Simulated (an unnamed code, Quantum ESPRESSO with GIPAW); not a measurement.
# ²⁹Si MAS NMR of amorphous Si₁₃Ge₄O₃₄, calculated

The model of amorphous germanium-doped silica has 51 atoms (Si₁₃Ge₄O₃₄). It was melted and quenched by classical molecular dynamics and then relaxed with PBE. GIPAW shieldings (PBE, Quantum ESPRESSO) of its 13 Si atoms became shifts by a line fitted to 11 measured values of crystals (zero: tetramethylsilane), with a scatter of 1.4 ppm. The spectrum is drawn for fast spinning at 14.1 T, each atom's line broadened by 4 ppm.

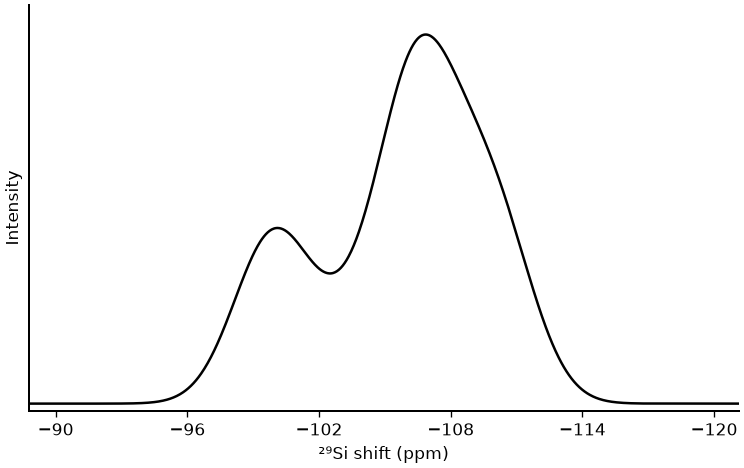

The isotropic shifts run from −99.3 to −110.6 ppm. Each atom has its own shift. A real glass has so many that they merge into a smooth band; with 13 atoms single humps mean little.

Wall times in the study that this comes from, which may hold more runs than are used here (PBE, Si13Ge4O34, 51 atoms), on shared hosts:

| program | run | k-mesh | cutoff | hardware | wall time |
| --- | --- | --- | --- | --- | --- |
| unnamed code | cell relaxation | 1×1×1 | 420 eV | 4 threads of Arm Neoverse V2 | 38 s |
| unnamed code | SCF and fields at the nuclei | 2×2×2 | 420 eV | 4 threads of Arm Neoverse V2 | 41 s |

Each time is that of one step. Some steps read the files of earlier runs, which need not all be listed here.

[This study's Quantum ESPRESSO runs used a patched development version (8.0dev).]
